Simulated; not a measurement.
**Run report: GdBi, single-point calculation**

GdBi (P-6m2, 2 atoms in the cell), computed with DFT PBE+U, scalar-relativistic, plane waves, PAW, Ueff = 6 eV on Gd f, spin-polarised.

The structure was built on a prototype by a generator; it need not be a known phase. It belongs to a series of runs on one base structure; here: from atoms, default search. Figures and captions count atoms from 1; the log counts them from 0 in places.

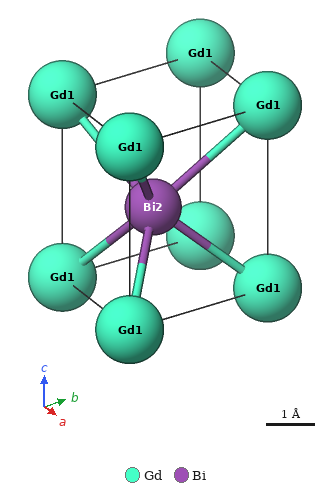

The structure as given in the input (ball-and-stick view of the cell of the calculation, seen slightly off an axis; atoms are numbered from 1 in the order of the input). An atom can appear more than once, as a periodic image.

**Input file**
```yaml
crystal:
  lattice:
    - [4.420849347, 0.0, 0.0]
    - [-2.2104246735, 3.8285678408, 0.0]
    - [0.0, 0.0, 4.0021383484]
  atoms:
    - { symbol: Gd, position: [0.0, 0.0, 0.0], spin: 7.82 }
    - { symbol: Bi, position: [0.6666666667, 0.3333333333, 0.5] }
basis:
  ecutwfc: 420
  ecutrho_ratio: 4
kpoints:
  mp_grid: { grid: [4, 4, 4] }
hamiltonian:
  xc: pbe
  hubbard: { sites: [{ species: Gd, l: f, u_eff: 6.0 }] }
scf:
  occupations: { method: gaussian, width: 0.05 }
output:
  forces: true
  stress: true
  eigenvalues: true
  populations: true
  hubbard: { sites: [{ species: Gd, l: f }] }
magnetization:
  spin_polarized: true
```

Run as:
```bash
dft run input.yaml --threads 2 --pin off --max-ram 2662MiB --backend cpu --events-out ev --progress --plain --runs-dir out
```

**Log**
```
Warning: where an SCF of this run starts from atoms to list the orders of its open shells, Gd (site 0, from 0) starts with 6.64 μB on its 4f shell and 0.64 μB on its 5d shell, in the place of the 7.82 μB that the deck gives it: its open shells can hold no more by Hund's first rule. To start from spheres of the given moment, type scf.initial_density.shell_occupations: []
Gd: projections on atomic orbitals take those of the free atom [Kr 4d10] 4f7 5s2 5p6 5d1 6s2, of charge +0.00 (hamiltonian.pseudopotentials.projection_atoms); the dataset's partial waves leave at most 2.5e-4 of an orbital's norm unspanned inside its sphere
Bi: projections on atomic orbitals take those of the free atom [Xe 4f14] 5d10 6s2 6p3, of charge +0.00 (hamiltonian.pseudopotentials.projection_atoms); the dataset's partial waves leave at most 4.7e-5 of an orbital's norm unspanned inside its sphere
Engine: dft, aarch64-unknown-linux-gnu
Pseudopotentials: kind: paw
Pseudopotential: Gd, paw, valence charge 18, recommended cutoff 420 eV (normal), Gd.paw
Pseudopotential: Bi, paw, valence charge 15, recommended cutoff 420 eV (normal), Bi.paw
Functional definition: PBE
  parameter kappa = 0.804
  parameter beta = 0.06672455060314922
  exchange = pbe_x(kappa = kappa, mu = beta*pi^2/3)
  correlation = pbe_c(beta = beta)
Crystal: 2 atoms, lattice volume = 67.738 Å³
Basis set: ecut = 420 eV, 1339 PW (Γ), exchange–correlation on 60×60×54 points (8 copies of the dense FFT grid, shifted against one another)
Bands: 25, of which v1, the nominal top of the filled ones, is band 17 counted from 1 (16 counted from 0)
Symmetry: 12 space group operations
Space group: P-6m2 (ITA 187), of the structure as read, at distance tolerance 4.1e-5 Å
Magnetic group: BNS 187.209 (UNI 1439), of the structure as read, at distance tolerance 4.1e-5 Å
k-points: 12 of 64 (time reversal used)
Non-local potential: Gd, projectors of the file, l = 0: 3, l = 1: 2, l = 2: 2, l = 3: 3
Non-local potential: Bi, projectors of the file, l = 0: 2, l = 1: 2, l = 2: 2, l = 3: 2
PAW form: soft (Blöchl's): semilocal exchange-correlation on the pseudo side does not see the compensation charge
PAW one-centre angular grid: Gd, 590 points (default); XC on 64 Gauss nodes
PAW one-centre angular grid: Bi, 590 points (default); XC on 64 Gauss nodes
Initial density: superposition of atomic densities (chi_scale 0.1, normalization cell, long waves kept (reshape's long-wave potential 0.00 eV rms))
Starting moments: Σ|m| = 7.82 μB on 1 of 2 sites
Initial wavefunctions: pseudopotential atomic-orbital guess
Functional: x = pbe(κ = 0.804, μ = 0.2195149727645171), c = pbe(β = 0.06672455060314922)
SCF iter   1: F=—  HF=-21729.696192 eV  |F-HF|=—  |Δ(HF+E_count)|=         —  Δρ=2.74e-2 (↑2.74e-2 ↓2.45e-2)  dr2=1.52e0  dr2_m=2.16e-1  M=7.152 μB ∫|m|=7.250 μB  β_m=0.30  ethr=3.10e-3  ⟨swp⟩=5.5  Hψ=2293  notcnv=0
Mixer restart at iter 1: flushing history
preconditioner: auto → Resta (q_TF=auto, 2.420 Å⁻¹)  ε∞=3.5  [insulator: Δε(μ)=0.152 eV  Ē_g=15.977 eV  σ=0.050 eV  W_gap=0.68  n_scr=20 (ndim 8)  ℏωp=25.1 eV  f_vac=0.000  D(μ)=2.02/eV (n_scr^D=20)  ε∞_Penn≈3.5]
spin=Collinear: Resta preconditioning applied to the charge; magnetization (m = ρ↑ − ρ↓) channel mixes plain (no charge-response kernel on spin).
SCF iter   2: F=—  HF=-21729.413117 eV  |F-HF|=—  |Δ(HF+E_count)|=   2.83e-1  Δρ=2.30e-2 (↑1.66e-2 ↓2.30e-2)  dr2=4.57e-1  dr2_m=1.60e-1  M=7.196 μB ∫|m|=7.292 μB  β_m=0.54  ethr=3.10e-3  ⟨swp⟩=2.3  Hψ=977  notcnv=0  defer=25
preconditioner: auto → Kerker (q_TF=auto, 2.420 Å⁻¹)  [metal: Δε(μ)=0.045 eV  Ē_g=16.247 eV  σ=0.050 eV  W_gap=0.42  n_scr=20 (ndim 8)  ℏωp=25.1 eV  f_vac=0.000  D(μ)=1.59/eV (n_scr^D=8)]
spin=Collinear: Kerker preconditioning applied to the charge; magnetization (m = ρ↑ − ρ↓) channel mixes plain (no charge-response kernel on spin).
SCF iter   3: F=—  HF=-21729.807279 eV  |F-HF|=—  |Δ(HF+E_count)|=   3.94e-1  Δρ=1.24e-2 (↑7.05e-3 ↓1.24e-2)  dr2=6.83e-2  dr2_m=4.86e-2  M=7.219 μB ∫|m|=7.348 μB  β_m=0.74  ethr=1.38e-3  ⟨swp⟩=2.5  Hψ=1228  notcnv=0  defer=28
SCF iter   4: F=—  HF=-21729.967842 eV  |F-HF|=—  |Δ(HF+E_count)|=   1.61e-1  Δρ=4.61e-3 (↑2.05e-3 ↓4.61e-3)  dr2=3.98e-2  dr2_m=1.40e-3  M=7.219 μB ∫|m|=7.366 μB  β_m=0.80  ethr=2.07e-4  ⟨swp⟩=2.5  Hψ=1298  notcnv=0  defer=28
SCF iter   5: F=—  HF=-21729.969543 eV  |F-HF|=—  |Δ(HF+E_count)|=   1.70e-3  Δρ=1.15e-3 (↑8.67e-4 ↓1.15e-3)  dr2=5.32e-3  dr2_m=3.26e-5  M=7.219 μB ∫|m|=7.373 μB  β_m=0.90  ethr=1.21e-4  ⟨swp⟩=2.4  Hψ=1085  notcnv=0  defer=28
SCF iter   6: F=—  HF=-21729.969364 eV  |F-HF|=—  |Δ(HF+E_count)|=   1.80e-4  Δρ=3.60e-4 (↑3.15e-4 ↓3.60e-4)  dr2=7.10e-4  dr2_m=1.85e-6  M=7.219 μB ∫|m|=7.376 μB  β_m=0.95  ethr=1.61e-5  ⟨swp⟩=2.0  Hψ=1170  notcnv=0  defer=28
SCF iter   7: F=—  HF=-21729.969496 eV  |F-HF|=—  |Δ(HF+E_count)|=   1.32e-4  Δρ=2.23e-4 (↑8.73e-5 ↓2.23e-4)  dr2=8.78e-5  dr2_m=6.50e-6  M=7.219 μB ∫|m|=7.377 μB  β_m=0.97  ethr=2.15e-6  ⟨swp⟩=2.0  Hψ=869  notcnv=0  defer=28
SCF iter   8: F=—  HF=-21729.969517 eV  |F-HF|=—  |Δ(HF+E_count)|=   2.10e-5  Δρ=7.46e-5 (↑3.67e-5 ↓7.46e-5)  dr2=7.93e-6  dr2_m=4.13e-7  M=7.219 μB ∫|m|=7.377 μB  β_m=0.99  ethr=2.66e-7  ⟨swp⟩=2.0  Hψ=996  notcnv=0  defer=28
SCF iter   9: F=—  HF=-21729.969522 eV  |F-HF|=—  |Δ(HF+E_count)|=   5.42e-6  Δρ=9.62e-6 (↑9.27e-6 ↓9.62e-6)  dr2=3.37e-7  dr2_m=1.02e-9  M=7.219 μB ∫|m|=7.377 μB  β_m=0.99  ethr=2.40e-8  ⟨swp⟩=2.5  Hψ=865  notcnv=0  defer=28
SCF iter  10: F=-21729.969522 eV  HF=-21729.969522 eV  |F-HF|=3.43e-9  |Δ(HF+E_count)|=   1.72e-7  Δρ=3.41e-6 (↑1.85e-6 ↓3.41e-6)  dr2=1.82e-8  dr2_m=1.51e-9  M=7.219 μB ∫|m|=7.377 μB  ethr=3.03e-10  ⟨swp⟩=9.1  Hψ=2920  notcnv=0
SCF 1 converged in 10 iterations: F = -21729.969522 eV  dr2 = 1.82e-8
  greatest PAW one-centre occupation: 0.998 electrons in one spin orbital (limit 2), on the Gd atom at site 0 (counted from 0), in its partial waves of l = 0
```

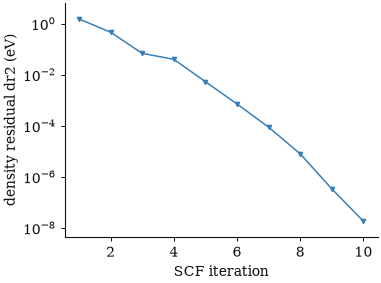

Convergence of the self-consistent field: density residual dr2 against the SCF iteration. The residual falls at every step.

```
SCF converged after 10 iterations
Magnetization: 7.2188 μB (20.1094 up, 12.8906 down)
Absolute magnetization: 7.3791 μB (∫|ρ↑−ρ↓|, with the PAW one-centre terms)
Spin contamination: 0.0176 ħ² per cell (⟨S²⟩ above its minimum at these occupations)
Per-site moments (μB) at R_I (Å): [(7.154673416733821, 1.3378561159157683), (-0.06146066499973389, 1.3378561159157683)]
Free energy (F): -21729.969522 eV
Harris-Foulkes:  -21729.969522 eV  (|F-HF|=3.43e-9)
Internal energy: -21729.968317 eV  (E = F + TS)
E sigma→0 (E₀):  -21729.968920 eV
Entropy (-TS):   -0.001206 eV (-0.603 meV/atom)
Fermi energy:    11.008944 eV
--- Per-component energies (eV) ---
  E_band       = -168.446970
  E_kinetic    = 708.085742
  E_local      = -3784.051463  (includes V_loc(G=0)·N_el)
  E_nonlocal   = 842.793075
  E_hartree    = 1435.521801
  E_xc         = -384.736297
  E_vxc        = -397.688049  (∫ρ·V_xc dr)
  E_hubbard    = 0.069074  (on-site DFT+U / exact-exchange correction)
  E_vhub       = -20.918197  (the Hubbard potential's part of the band-sum identity)
  E_paw        = -17111.395623  (= ΣΔE_a)
  E_vpaw       = -387.712029  (= ΣTr[D̂ρ^β])
  E_aug_tail   = -0.000435  (compensation charges beyond the density's cutoff)
  E_ewald      = -3436.254190
  E_smearing   = -0.001206  (= −TS)
  E_closure    = -0.000000  (closes the sum)
  Σ components = -21729.969522   (vs F -21729.969522, Δ=0.00e0)
--- Forces (eV/Å), atoms counted from 1 ---
  atom   1  Gd     0.00000000     0.00000000     0.00000000
  atom   2  Bi     0.00000000     0.00000000     0.00000000
  max |Σ_I F_I| component: 5.55e-17 eV/Å
--- Stress (GPa, compression-positive) ---
        0.680634       0.000000       0.000000
        0.000000       0.680634       0.000000
        0.000000       0.000000      -1.234432
  P = ⅓ Tr σ = 0.0423 GPa (0.423 kbar)
--- Band table (eV; the first three rows and the last of 24) ---
  k-point 0 ↑: bands = ["-34.9554", "-12.3242", "-12.3242", "-12.1628", "-10.8462", "-10.8326", "-10.8326", "-10.7475", "-10.7475", "0.0152", "2.3093", "2.3177", "2.3505", "2.3505", "2.3516", "2.3516", "2.3635", "9.8981", "9.8981", "10.4768", "11.8865", "12.4585", "13.4468", "13.4468", "14.9863"]
  k-point 1 ↑: bands = ["-34.9529", "-12.3206", "-12.3206", "-12.2408", "-10.8256", "-10.8256", "-10.8222", "-10.7573", "-10.7573", "0.4657", "2.2990", "2.3180", "2.3426", "2.3426", "2.3597", "2.3628", "2.3628", "8.2247", "10.2822", "10.2822", "12.3449", "12.3449", "12.3731", "14.3650", "15.2684"]
  k-point 2 ↑: bands = ["-34.9503", "-12.3171", "-12.3171", "-12.3170", "-10.8103", "-10.8103", "-10.7983", "-10.7751", "-10.7751", "1.0405", "2.2815", "2.3182", "2.3343", "2.3343", "2.3695", "2.3745", "2.3745", "6.5776", "10.6714", "10.6714", "11.9888", "11.9888", "14.2830", "14.2830", "14.4932"]
  k-point 11 ↓: bands = ["-31.7995", "-10.9602", "-10.8672", "-10.8427", "-10.8043", "-10.7827", "-10.0359", "-9.9036", "-9.8994", "1.1745", "8.1307", "8.5635", "10.0209", "11.9120", "13.5102", "13.5535", "13.6025", "13.6179", "13.6351", "13.6831", "13.7004", "14.5569", "14.8939", "14.9761", "16.3101"]
Occupation matrices written to [file]
--- Löwdin populations: 2 sites ---
  site symbol       q [e]    m [muB]
     0     Gd     17.5140     7.3304
     1     Bi     15.4378    -0.1192
  spilling = 0.001461 (of n_electrons = 33.000000)
--- Occupation matrices: 1 shell (run DFT+U table (all-electron-ortho-atomic); ε = 2.06e-3) ---
  Gd0 f_4F: site group D3h (-6m2)
  Gd0 f_4F up     Tr n = 6.9978  λ = 1.000 1.000 1.000 1.000 1.000 1.000 1.000  [7× z3 0.14 E''(0.29)]
  Gd0 f_4F dn     Tr n = 0.0209  λ = 0.001 0.001 0.002 0.003 0.003 0.005 0.005  [5× z3 0.20 E'(0.40) | 2× z(x2-y2) 0.50 E''(1.00)]
  Tr n, λ and their labels are of the run-group-symmetrised matrices; stabiliser: 12 of 24 elements of G0×{1,Θ} (closed), max defect 5.6e-15 at τ = 4.4e-4
```

**File populations.tsv**
```
# site	symbol	l	j	q_up	q_dn
# orbitals = lowdin
# n_electrons = 33.000000
# spilling = 0.001461
# projection_atom_Gd: [Kr 4d10] 4f7 5s2 5p6 5d1 6s2
# projection_atom_Bi: [Xe 4f14] 5d10 6s2 6p3
0	Gd	0_5S	-	0.989000	0.991381
0	Gd	0_6S	-	0.251743	0.228842
0	Gd	1_5P	-	2.993178	2.990093
0	Gd	2_5D	-	1.189845	0.857370
0	Gd	3_4F	-	6.998393	0.024123
1	Bi	0_6S	-	0.838938	0.845211
1	Bi	1_6P	-	1.825497	1.939080
1	Bi	2_5D	-	4.994857	4.994224
```

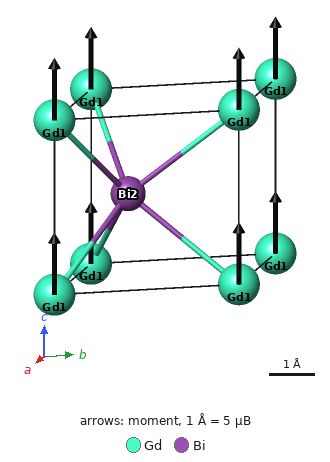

Magnetic moments of the sites as black arrows (ball-and-stick view of the cell of the calculation, seen slightly off an axis; atoms are numbered from 1 in the order of the input); small moments hardly show. The run is collinear, so the axis drawn is arbitrary. Site moments: Gd1 (7.15 μB); Bi2 (−0.06 μB). They are counted near the atoms and needn't add up to the moment of the cell.

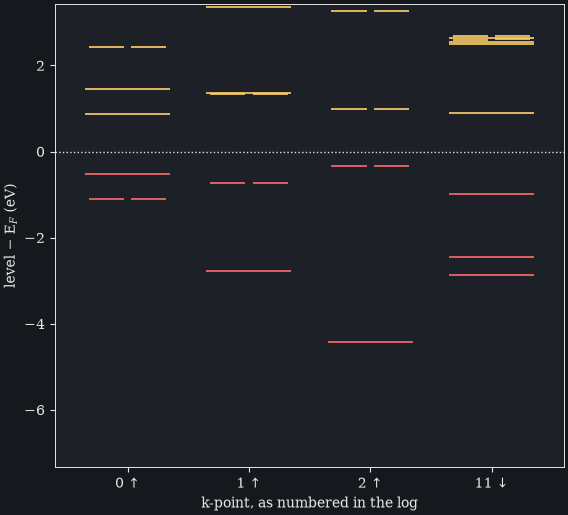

Kohn–Sham levels near the Fermi level (dotted) at the few k-points that the log prints; levels within 0.02 eV of each other stand side by side. The system is metallic on the full mesh.

**Results in brief**

```json
{"quantity": "outcome", "value": "converged"}
{"quantity": "space group (tolerance 0.01 Å)", "value": "P-6m2 (187)"}
{"quantity": "electrons treated", "value": "33"}
{"quantity": "free energy", "value": "−21729.9695 eV"}
{"quantity": "Fermi energy", "value": "11.009 eV"}
{"quantity": "gap on the k-point mesh", "value": "none (metallic)"}
{"quantity": "net moment of the cell", "value": "7.22 μB"}
{"quantity": "integrated absolute moment", "value": "7.38 μB"}
{"quantity": "pressure", "value": "0.04 GPa"}
{"quantity": "largest force (length of the vector)", "value": "under 0.001 eV/Å"}
{"quantity": "hardware", "value": "2 threads of Arm Neoverse V2, 24 GiB of memory available, shared host"}
{"quantity": "wall time", "value": "4.5 s (CPU time 8.3 s)"}
{"quantity": "peak memory", "value": "0.41 GiB"}
```

DFT+U on an f shell has many self-consistent states, and spin–orbit coupling is left out here.
